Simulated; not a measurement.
# SrWN2: a trial structure relaxed, part 2 of 3

Where does SrWN2 go from the start given, NaLi2N type (P6/mmm, No. 191)?

DFT PBE, scalar-relativistic, plane waves, PAW. Earlier steps stand in the parts before.

## (3) A loose first relaxation

The input, input.yaml:

```yaml
crystal:
  lattice:
    - [3.8463384497, 0.0, 0.0]
    - [-1.9231692249, 3.331026809, 0.0]
    - [0.0, 0.0, 4.8474418043]
  atoms:
    - { symbol: Sr, position: [0.0, 0.0, 0.5] }
    - { symbol: W, position: [0.0, 0.0, 0.0] }
    - { symbol: "N", position: [0.3333333333, 0.6666666667, 0.0] }
    - { symbol: "N", position: [0.6666666667, 0.3333333333, 0.0] }
basis:
  ecutwfc: 420
kpoints:
  mp_grid: { grid: [6, 6, 4] }
hamiltonian:
  xc: pbe
scf:
  occupations: { method: gaussian, width: 0.1 }
  lower_state_search: "off"
output:
  forces: true
  stress: true
  eigenvalues: true
relax:
  adjacent_minimum: "off"
  f_tol: 0.04
  max_steps: 70
  cell: { stress_tol: 0.4 }
```

Command:

```bash
> dft run input.yaml --threads 1 --pin off --max-ram 2560MiB --backend cpu --events-out ev --progress --plain --runs-dir out
```

Standard output:

```text
Warning: RAYON_NUM_THREADS=1 ignored (pool sized by the plan → 1); use --threads N
Engine: dft, aarch64-unknown-linux-gnu
Pseudopotentials: kind: paw
Pseudopotential: Sr, paw, valence charge 10, recommended cutoff 420 eV (normal), Sr.paw
Pseudopotential: W, paw, valence charge 14, recommended cutoff 420 eV (normal), W.paw
Pseudopotential: N, paw, valence charge 5, recommended cutoff 420 eV (normal), N.paw
Functional definition: PBE
  parameter kappa = 0.804
  parameter beta = 0.06672455060314922
  exchange = pbe_x(kappa = kappa, mu = beta*pi^2/3)
  correlation = pbe_c(beta = beta)
Crystal: 4 atoms, lattice volume = 62.107 Å³
Basis set: ecut = 420 eV, 1217 PW (Γ), exchange–correlation on 54×54×72 points (8 copies of the dense FFT grid, shifted against one another)
Bands: 21, of which v1, the nominal top of the filled ones, is band 17 counted from 1 (16 counted from 0)
Symmetry: 24 space group operations
Space group: P6/mmm (ITA 191), of the structure as read, at distance tolerance 4.0e-5 Å
k-points: 21 of 144
Non-local potential: Sr, projectors of the file, l = 0: 3, l = 1: 2, l = 2: 2
Non-local potential: W, projectors of the file, l = 0: 3, l = 1: 2, l = 2: 2, l = 3: 1
Non-local potential: N, projectors of the file, l = 0: 2, l = 1: 2, l = 2: 1
PAW form: soft (Blöchl's): semilocal exchange-correlation on the pseudo side does not see the compensation charge
PAW one-centre angular grid: Sr, 110 points (default); XC on 64 Gauss nodes
PAW one-centre angular grid: W, 590 points (default); XC on 64 Gauss nodes
PAW one-centre angular grid: N, 110 points (default); XC on 64 Gauss nodes
Initial density: superposition of atomic densities (neutral atoms: chi_scale 0, normalization atom), corrected by the library's trained network
Initial wavefunctions: pseudopotential atomic-orbital guess
Functional: x = pbe(κ = 0.804, μ = 0.2195149727645171), c = pbe(β = 0.06672455060314922)
SCF iter   1: F=—  HF=-14690.893617 eV  |F-HF|=—  |Δ(HF+E_count)|=         —  Δρ=3.78e-2  dr2=1.80e0  ethr=1.77e-3  ⟨swp⟩=7.0  Hψ=2580  notcnv=0
preconditioner: auto → Kerker (q_TF=auto, 2.468 Å⁻¹)  [metal: Δε(μ)=0.008 eV  Ē_g=10.094 eV  σ=0.100 eV  W_gap=0.04  n_scr=20 (ndim 8)  ℏωp=23.1 eV  f_vac=0.000  D(μ)=5.02/eV (n_scr^D=58)]
SCF iter   2: F=—  HF=-14690.709458 eV  |F-HF|=—  |Δ(HF+E_count)|=   1.84e-1  Δρ=1.21e-2  dr2=2.01e-1  ethr=1.77e-3  ⟨swp⟩=2.0  Hψ=669  notcnv=0  defer=1
SCF iter   3: F=—  HF=-14690.680086 eV  |F-HF|=—  |Δ(HF+E_count)|=   2.94e-2  Δρ=3.32e-3  dr2=1.46e-2  ethr=5.92e-4  ⟨swp⟩=1.2  Hψ=443  notcnv=0  defer=4
SCF iter   4: F=—  HF=-14690.677361 eV  |F-HF|=—  |Δ(HF+E_count)|=   2.72e-3  Δρ=1.65e-3  dr2=1.55e-3  ethr=4.30e-5  ⟨swp⟩=2.0  Hψ=617  notcnv=0  defer=4
SCF iter   5: F=—  HF=-14690.677280 eV  |F-HF|=—  |Δ(HF+E_count)|=   8.17e-5  Δρ=9.74e-4  dr2=5.48e-4  ethr=4.55e-6  ⟨swp⟩=2.0  Hψ=597  notcnv=0  defer=4
SCF iter   6: F=—  HF=-14690.677215 eV  |F-HF|=—  |Δ(HF+E_count)|=   6.43e-5  Δρ=3.97e-4  dr2=9.17e-5  ethr=1.61e-6  ⟨swp⟩=1.0  Hψ=437  notcnv=0  defer=4
SCF iter   7: F=—  HF=-14690.677177 eV  |F-HF|=—  |Δ(HF+E_count)|=   3.85e-5  Δρ=8.14e-5  dr2=3.68e-6  ethr=2.70e-7  ⟨swp⟩=1.0  Hψ=439  notcnv=0  defer=4
SCF iter   8: F=-14690.677177 eV  HF=-14690.677177 eV  |F-HF|=2.46e-9  |Δ(HF+E_count)|=   2.60e-7  Δρ=5.59e-6  dr2=3.62e-8  ethr=2.94e-10  ⟨swp⟩=6.0  Hψ=2287  notcnv=0
SCF 1 converged in 8 iterations: F = -14690.677177 eV  dr2 = 3.62e-8
relax step   1: F+E_penalty+E_count = -14690.67717654 eV  Δ(F+E_penalty+E_count) = +0.000e0 eV  max|allowed force component| = 3.516e-16 eV/Å  Δτ_max = 0.0000 Å  P = +12.092 GPa  Ω = 62.107 Å³  (8 SCF iters, dr2 threshold 1.00e-7 eV, accepted)
Crystal: 4 atoms, lattice volume = 64.340 Å³
Basis set: ecut = 420 eV, 1253 PW (Γ), exchange–correlation on 54×54×72 points (8 copies of the dense FFT grid, shifted against one another)
Initial density: handed on by an earlier stage of this run
Initial wavefunctions: those handed on with the density
iter 1 solved again at ethr=1.28e-3 eV; its pass at ethr=3.10e-3 eV (dr2=4.34e-1 eV) is discarded
SCF iter   1: F=—  HF=-14691.510986 eV  |F-HF|=—  |Δ(HF+E_count)|=         —  Δρ=2.17e-2  dr2=4.36e-1  ethr=1.28e-3  ⟨swp⟩=1.0  Hψ=2947  notcnv=0
preconditioner: auto → Kerker (q_TF=auto, 2.453 Å⁻¹)  [metal: Δε(μ)=0.044 eV  Ē_g=10.107 eV  σ=0.100 eV  W_gap=0.24  n_scr=20 (ndim 8)  ℏωp=22.7 eV  f_vac=0.000  D(μ)=6.54/eV (n_scr^D=96)]
SCF iter   2: F=—  HF=-14691.463779 eV  |F-HF|=—  |Δ(HF+E_count)|=   4.72e-2  Δρ=6.88e-3  dr2=6.12e-2  ethr=1.28e-3  ⟨swp⟩=1.0  Hψ=441  notcnv=0
SCF iter   3: F=—  HF=-14691.454325 eV  |F-HF|=—  |Δ(HF+E_count)|=   9.45e-3  Δρ=2.67e-3  dr2=1.03e-2  ethr=1.80e-4  ⟨swp⟩=1.0  Hψ=545  notcnv=0
SCF iter   4: F=—  HF=-14691.453027 eV  |F-HF|=—  |Δ(HF+E_count)|=   1.30e-3  Δρ=6.24e-4  dr2=7.66e-4  ethr=3.03e-5  ⟨swp⟩=1.8  Hψ=608  notcnv=0
SCF iter   5: F=—  HF=-14691.453052 eV  |F-HF|=—  |Δ(HF+E_count)|=   2.47e-5  Δρ=2.20e-4  dr2=7.88e-5  ethr=2.25e-6  ⟨swp⟩=1.5  Hψ=472  notcnv=0
SCF iter   6: F=—  HF=-14691.453025 eV  |F-HF|=—  |Δ(HF+E_count)|=   2.72e-5  Δρ=3.96e-5  dr2=1.46e-6  ethr=2.32e-7  ⟨swp⟩=2.1  Hψ=590  notcnv=0
SCF iter   7: F=-14691.453025 eV  HF=-14691.453025 eV  |F-HF|=1.42e-8  |Δ(HF+E_count)|=   4.87e-7  Δρ=8.25e-6  dr2=3.33e-8  ethr=1.18e-9  ⟨swp⟩=7.1  Hψ=2241  notcnv=0
SCF 2 converged in 7 iterations: F = -14691.453025 eV  dr2 = 3.33e-8
relax step   2: F+E_penalty+E_count = -14691.45302503 eV  Δ(F+E_penalty+E_count) = -7.758e-1 eV  max|allowed force component| = 3.932e-16 eV/Å  Δτ_max = 0.0000 Å  P = +6.655 GPa  Ω = 64.340 Å³  energy of the carried Pulay correction = -4.219e-3 eV  (7 SCF iters, dr2 threshold 4.00e-7 eV, accepted)
Crystal: 4 atoms, lattice volume = 65.900 Å³
Basis set: ecut = 420 eV, 1277 PW (Γ), exchange–correlation on 54×54×72 points (8 copies of the dense FFT grid, shifted against one another)
iter 1 solved again at ethr=1.75e-3 eV; its pass at ethr=3.10e-3 eV (dr2=5.94e-1 eV) is discarded
SCF iter   1: F=—  HF=-14692.020622 eV  |F-HF|=—  |Δ(HF+E_count)|=         —  Δρ=1.60e-2  dr2=5.96e-1  ethr=1.75e-3  ⟨swp⟩=1.0  Hψ=2994  notcnv=0
preconditioner: auto → Kerker (q_TF=auto, 2.443 Å⁻¹)  [metal: Δε(μ)=0.089 eV  Ē_g=9.942 eV  σ=0.100 eV  W_gap=0.44  n_scr=22 (ndim 8)  ℏωp=22.4 eV  f_vac=0.000  D(μ)=2.77/eV (n_scr^D=22)]
SCF iter   2: F=—  HF=-14691.956149 eV  |F-HF|=—  |Δ(HF+E_count)|=   6.45e-2  Δρ=8.43e-3  dr2=1.68e-1  ethr=1.75e-3  ⟨swp⟩=1.1  Hψ=444  notcnv=0
SCF iter   3: F=—  HF=-14691.931769 eV  |F-HF|=—  |Δ(HF+E_count)|=   2.44e-2  Δρ=2.35e-3  dr2=4.42e-3  ethr=4.94e-4  ⟨swp⟩=1.8  Hψ=497  notcnv=0
SCF iter   4: F=—  HF=-14691.931827 eV  |F-HF|=—  |Δ(HF+E_count)|=   5.83e-5  Δρ=1.73e-3  dr2=6.85e-3  ethr=1.30e-5  ⟨swp⟩=2.1  Hψ=752  notcnv=0
SCF iter   5: F=—  HF=-14691.931468 eV  |F-HF|=—  |Δ(HF+E_count)|=   3.59e-4  Δρ=6.62e-4  dr2=1.04e-3  ethr=1.30e-5  ⟨swp⟩=1.0  Hψ=447  notcnv=0
SCF iter   6: F=—  HF=-14691.931436 eV  |F-HF|=—  |Δ(HF+E_count)|=   3.15e-5  Δρ=1.00e-4  dr2=1.24e-5  ethr=3.05e-6  ⟨swp⟩=1.3  Hψ=447  notcnv=0
SCF iter   7: F=—  HF=-14691.931366 eV  |F-HF|=—  |Δ(HF+E_count)|=   7.07e-5  Δρ=2.24e-5  dr2=6.59e-7  ethr=3.65e-8  ⟨swp⟩=2.0  Hψ=587  notcnv=0
SCF iter   8: F=-14691.931366 eV  HF=-14691.931366 eV  |F-HF|=1.70e-8  |Δ(HF+E_count)|=   1.18e-7  Δρ=4.40e-6  dr2=3.23e-8  ethr=1.18e-9  ⟨swp⟩=6.3  Hψ=1958  notcnv=0
SCF 3 converged in 8 iterations: F = -14691.931366 eV  dr2 = 3.23e-8
relax step   3: F+E_penalty+E_count = -14691.93136589 eV  Δ(F+E_penalty+E_count) = -4.783e-1 eV  max|allowed force component| = 4.239e-16 eV/Å  Δτ_max = 0.0000 Å  P = +4.526 GPa  Ω = 65.900 Å³  energy of the carried Pulay correction = -7.090e-3 eV  (8 SCF iters, dr2 threshold 4.00e-7 eV, accepted)
[... from here on, the SCF cycles and remarks between the steps are left out ...]
relax step   4: F+E_penalty+E_count = -14692.21798490 eV  Δ(F+E_penalty+E_count) = -2.866e-1 eV  max|allowed force component| = 5.089e-16 eV/Å  Δτ_max = 0.0000 Å  P = +2.655 GPa  Ω = 68.265 Å³  energy of the carried Pulay correction = -1.130e-2 eV  (7 SCF iters, dr2 threshold 4.00e-7 eV, accepted)
relax step   5: F+E_penalty+E_count = -14692.41138043 eV  Δ(F+E_penalty+E_count) = -1.934e-1 eV  max|allowed force component| = 5.089e-16 eV/Å  Δτ_max = 0.0000 Å  P = +1.943 GPa  Ω = 70.354 Å³  energy of the carried Pulay correction = -1.489e-2 eV  (6 SCF iters, dr2 threshold 4.00e-7 eV, accepted)
relax step   6: F+E_penalty+E_count = -14692.49534156 eV  Δ(F+E_penalty+E_count) = -8.396e-2 eV  max|allowed force component| = 8.049e-16 eV/Å  Δτ_max = 0.0000 Å  P = +0.179 GPa  Ω = 72.623 Å³  energy of the carried Pulay correction = -1.868e-2 eV  (7 SCF iters, dr2 threshold 4.00e-7 eV, accepted)
relax step   7: F+E_penalty+E_count = -14692.49665159 eV  Δ(F+E_penalty+E_count) = -1.310e-3 eV  max|allowed force component| = 1.342e-16 eV/Å  Δτ_max = 0.0000 Å  P = +0.121 GPa  Ω = 72.885 Å³  energy of the carried Pulay correction = -1.911e-2 eV  (6 SCF iters, dr2 threshold 4.00e-7 eV, accepted)
relax step   8: F+E_penalty+E_count = -14692.69248411 eV  Δ(F+E_penalty+E_count) = -1.958e-1 eV  max|allowed force component| = 3.701e-16 eV/Å  Δτ_max = 0.0000 Å  P = +2.582 GPa  Ω = 72.885 Å³  stress off target by 6.11e0 GPa  SCF on the basis re-selected at this cell (its energy is not comparable with the rows above)  (7 SCF iters)
relax step   9: F+E_penalty+E_count = -14692.74431740 eV  Δ(F+E_penalty+E_count) = -5.183e-2 eV  max|allowed force component| = 1.008e-15 eV/Å  Δτ_max = 0.0000 Å  P = +0.851 GPa  Ω = 75.048 Å³  energy of the carried Pulay correction = -3.884e-3 eV  (7 SCF iters, dr2 threshold 4.00e-7 eV, accepted)
relax step  10: F+E_penalty+E_count = -14692.75642637 eV  Δ(F+E_penalty+E_count) = -1.211e-2 eV  max|allowed force component| = 7.401e-17 eV/Å  Δτ_max = 0.0000 Å  P = -0.041 GPa  Ω = 76.727 Å³  energy of the carried Pulay correction = -7.452e-3 eV  (7 SCF iters, dr2 threshold 4.00e-7 eV, accepted)
relax step  11: F+E_penalty+E_count = -14692.76611610 eV  Δ(F+E_penalty+E_count) = -9.690e-3 eV  max|allowed force component| = 1.665e-16 eV/Å  Δτ_max = 0.0000 Å  P = +0.005 GPa  Ω = 76.727 Å³  stress off target by 5.23e-1 GPa  SCF on the basis re-selected at this cell (its energy is not comparable with the rows above)  (6 SCF iters)
relax step  12: F+E_penalty+E_count = -14692.76660805 eV  Δ(F+E_penalty+E_count) = -4.919e-4 eV  max|allowed force component| = 1.850e-16 eV/Å  Δτ_max = 0.0000 Å  P = -0.000 GPa  Ω = 77.076 Å³  energy of the carried Pulay correction = -5.273e-4 eV  (6 SCF iters, dr2 threshold 4.00e-7 eV, accepted)
iter 1 solved again at ethr=1.20e-6 eV; its pass at ethr=3.10e-3 eV (dr2=4.07e-4 eV) is discarded
SCF iter   1: F=—  HF=-14692.767003 eV  |F-HF|=—  |Δ(HF+E_count)|=         —  Δρ=3.97e-5  dr2=2.25e-7  ethr=1.20e-6  ⟨swp⟩=3.0  Hψ=3594  notcnv=0
eigensolver tolerance schedule: the retry pair's looser diagonalisation over-reported the residual by 1805.81 of it (diagonalisation noise at 2.30 of the residual, at the tolerance the schedule requests for it); recorded, not acted on — ethr = c·dr2/N_el stays at c = 1.0e-1
preconditioner: auto → Kerker (q_TF=auto, 2.380 Å⁻¹)  [metal: Δε(μ)=0.058 eV  Ē_g=9.801 eV  σ=0.100 eV  W_gap=0.31  n_scr=22 (ndim 8)  ℏωp=20.7 eV  f_vac=0.000  D(μ)=6.33/eV (n_scr^D=66)]
SCF iter   2: F=—  HF=-14692.767039 eV  |F-HF|=—  |Δ(HF+E_count)|=   3.52e-5  Δρ=2.07e-5  dr2=9.75e-8  ethr=6.62e-10  ⟨swp⟩=3.0  Hψ=927  notcnv=0
SCF iter   3: F=—  HF=-14692.767041 eV  |F-HF|=—  |Δ(HF+E_count)|=   2.58e-6  Δρ=2.65e-6  dr2=8.73e-9  ethr=2.87e-10  ⟨swp⟩=2.0  Hψ=523  notcnv=0
iter 4 did not close the SCF: its close was put off for the readings that it lacked (scf_convergence_deferred on its scf_iter line)
SCF iter   4: F=-14692.767041 eV  HF=-14692.767041 eV  |F-HF|=7.29e-10  |Δ(HF+E_count)|=  3.46e-10  Δρ=1.22e-6  dr2=1.91e-9  ethr=2.57e-11  ⟨swp⟩=1.0  Hψ=441  notcnv=0
iter 5 did not close the SCF: its close was put off for the readings that it lacked (scf_convergence_deferred on its scf_iter line)
SCF iter   5: F=-14692.767041 eV  HF=-14692.767041 eV  |F-HF|=9.71e-10  |Δ(HF+E_count)|=  8.37e-11  Δρ=5.60e-7  dr2=1.60e-10  ethr=5.61e-12  ⟨swp⟩=2.5  Hψ=609  notcnv=0
SCF iter   6: F=-14692.767041 eV  HF=-14692.767041 eV  |F-HF|=1.82e-12  |Δ(HF+E_count)|=   1.02e-9  Δρ=1.17e-7  dr2=1.25e-11  ethr=1.00e-12  ⟨swp⟩=3.0  Hψ=1475  notcnv=0
SCF 13 converged in 6 iterations: F = -14692.767041 eV  dr2 = 1.25e-11
relax step  13: F+E_penalty+E_count = -14692.76704114 eV  Δ(F+E_penalty+E_count) = -4.331e-4 eV  max|allowed force component| = 2.591e-16 eV/Å  Δτ_max = 0.0000 Å  P = +0.000 GPa  Ω = 77.076 Å³  stress off target by 8.76e-2 GPa  SCF on the basis re-selected at this cell (its energy is not comparable with the rows above)  (6 SCF iters)
basis re-selected at this cell: Δ(F+E_penalty+E_count) = -4.331e-4 eV, ΔP = +0.001 GPa vs the last step (what re-selecting the basis moved, of the pressure what is left beyond the Pulay correction that the steps carried, after the strain that the cell walked since its last selection, with what the two solves' SCF thresholds leave and, on support functions, any second-order correction that the steps lacked; it is no measure of the basis error at this ecutwfc). This SCF's stress stands 8.76e-2 GPa from its target on what of the cell is left free (relax.cell.stress_tol is 4.00e-1 GPa) and its largest allowed force component is 2.59e-16 eV/Å (relax.f_tol is 4.00e-2 eV/Å): within both
SCF converged after 6 iterations
Free energy (F): -14692.767041 eV
Harris-Foulkes:  -14692.767041 eV  (|F-HF|=1.82e-12)
Internal energy: -14692.735414 eV  (E = F + TS)
E sigma→0 (E₀):  -14692.751227 eV
Entropy (-TS):   -0.031628 eV (-7.907 meV/atom)
Fermi energy:    9.887122 eV
--- Per-component energies (eV) ---
  E_band       = -324.835427
  E_kinetic    = 943.463483
  E_local      = -2858.069018  (includes V_loc(G=0)·N_el)
  E_nonlocal   = 296.381026
  E_hartree    = 1020.707913
  E_xc         = -555.438317
  E_vxc        = -546.990533  (∫ρ·V_xc dr)
  E_paw        = -11509.518327  (= ΣΔE_a)
  E_vpaw       = -201.036398  (= ΣTr[D̂ρ^β])
  E_aug_tail   = 0.000138  (compensation charges beyond the density's cutoff)
  E_ewald      = -2030.262312
  E_smearing   = -0.031628  (= −TS)
  E_closure    = -0.000000  (closes the sum)
  Σ components = -14692.767041   (vs F -14692.767041, Δ=0.00e0)
--- Forces (eV/Å), atoms counted from 1 ---
  atom   1  Sr     0.00000000    -0.00000000     0.00000000
  atom   2  W      0.00000000     0.00000000     0.00000000
  atom   3  N      0.00000000    -0.00000000    -0.00000000
  atom   4  N     -0.00000000     0.00000000     0.00000000
  max |Σ_I F_I| component: 5.30e-31 eV/Å
--- Stress (GPa, compression-positive) ---
       -0.043136      -0.000000      -0.000000
       -0.000000      -0.043136      -0.000000
       -0.000000      -0.000000       0.087566
  P = ⅓ Tr σ = 0.0004 GPa (0.004 kbar)
--- Band table (eV; the first three rows and the last of 21) ---
  k-point 0: bands = ["-64.4479", "-28.6809", "-28.6809", "-28.5861", "-26.3458", "-8.2692", "-8.1753", "-8.1753", "-7.0353", "-0.8764", "2.6090", "2.6090", "5.3659", "6.6285", "8.8371", "10.1003", "10.1514", "10.1514", "10.3798", "10.3798", "12.7269"]
  k-point 1: bands = ["-64.4479", "-28.6809", "-28.6809", "-28.5869", "-26.3443", "-8.2929", "-8.1755", "-8.1755", "-7.0165", "-0.8763", "2.6091", "2.6091", "5.0583", "7.3304", "8.8435", "10.0953", "10.2122", "10.2122", "10.3736", "10.3736", "12.7085"]
  k-point 2: bands = ["-64.4479", "-28.6809", "-28.6809", "-28.5878", "-26.3428", "-8.3160", "-8.1757", "-8.1757", "-6.9983", "-0.8761", "2.6096", "2.6096", "4.8627", "8.3111", "8.5136", "10.0909", "10.2859", "10.2859", "10.3573", "10.3573", "12.5300"]
  k-point 20: bands = ["-64.4455", "-28.7542", "-28.7542", "-28.5790", "-26.2766", "-8.5794", "-8.5794", "-8.1865", "-4.2170", "-4.2170", "2.5354", "6.0587", "6.0587", "7.3105", "7.3105", "9.5052", "11.4226", "11.4226", "11.8011", "11.8766", "11.8766"]
--- Relaxed structure (10 steps of the walk, 10 accepted, 3 SCFs on fresh bases) ---
  F+E_penalty+E_count = -14692.76704114 eV   max|allowed force component| = 2.591e-16 eV/Å   (the final SCF, on the basis selected at the relaxed cell)
  cell:  # Å, volume = 77.0765 Å³
    - [3.715053564300769, 2.7882234998919252e-11, -2.1078486611223596e-17]
    - [-1.8575267821745312, 3.21733076309045, 1.0539243305748804e-17]
    - [-2.6564676641621584e-17, 5.382817597631728e-33, 6.448536795725139]
  atoms:
    - { symbol: Sr, position: [0.0, 1.276812087567644e-34, 0.49999999999999994] }
    - { symbol: W, position: [-1.3689049336913782e-34, 1.204539705409344e-35, -7.418412301374843e-68] }
    - { symbol: N, position: [0.33333333333333326, 0.6666666666666666, 1.7962807464339538e-34] }
    - { symbol: N, position: [0.6666666666666667, 0.3333333333333333, 0.0] }
```

Run time: 32 s. Hardware: 1 thread of Arm Neoverse V1, shared host; peak memory 0.35 GiB.

Relaxation path:

| step | energy from step 1 (eV/cell) | largest force component (eV/Å) | pressure (GPa) | volume (Å³) |
| --- | --- | --- | --- | --- |
| 1 | 0.0000 | 0.0000 | 12.09 | 62.11 |
| 2 | -0.7758 | 0.0000 | 6.66 | 64.34 |
| 3 | -1.2542 | 0.0000 | 4.53 | 65.90 |
| 4 | -1.5408 | 0.0000 | 2.65 | 68.27 |
| 5 | -1.7342 | 0.0000 | 1.94 | 70.35 |
| 6 | -1.8182 | 0.0000 | 0.18 | 72.62 |
| 7 | -1.8195 | 0.0000 | 0.12 | 72.89 |
| 8 | -2.0153 | 0.0000 | 2.58 | 72.89 |
| 9 | -2.0671 | 0.0000 | 0.85 | 75.05 |
| 10 | -2.0792 | 0.0000 | -0.04 | 76.73 |
| 11 | -2.0889 | 0.0000 | 0.00 | 76.73 |
| 12 | -2.0894 | 0.0000 | 0.00 | 77.08 |
| 13 | -2.0899 | 0.0000 | 0.00 | 77.08 |

Step 1 is the start. Steps 8, 11, 13 each repeat the geometry before them on a plane-wave basis chosen anew, so the energy can jump there without any move.

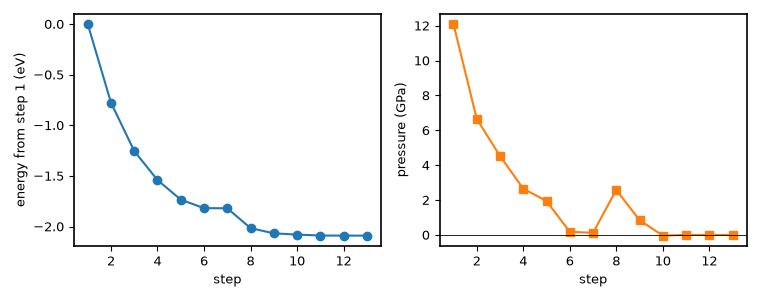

Energy and pressure along the relaxation.

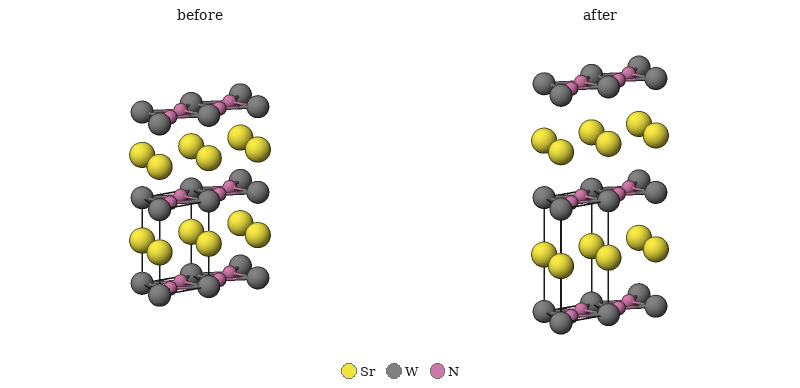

The structure before (left) and after (right) the relaxation, drawn at the same scale.

|  | before | after | change |
| --- | --- | --- | --- |
| a (Å) | 3.846 | 3.715 | -3.4 % |
| b (Å) | 3.846 | 3.715 | -3.4 % |
| c (Å) | 4.847 | 6.449 | +33.0 % |
| volume (Å³/atom) | 15.53 | 19.27 | +24.1 % |
| shortest distance (Å) | 2.221 | 2.145 | -3.4 % |
| space group (0.01 Å) | P6/mmm | P6/mmm | same |

The run keeps the 24 symmetry operations of the start, so it could not have lowered the symmetry.

(Continued in part 3 of 3.)
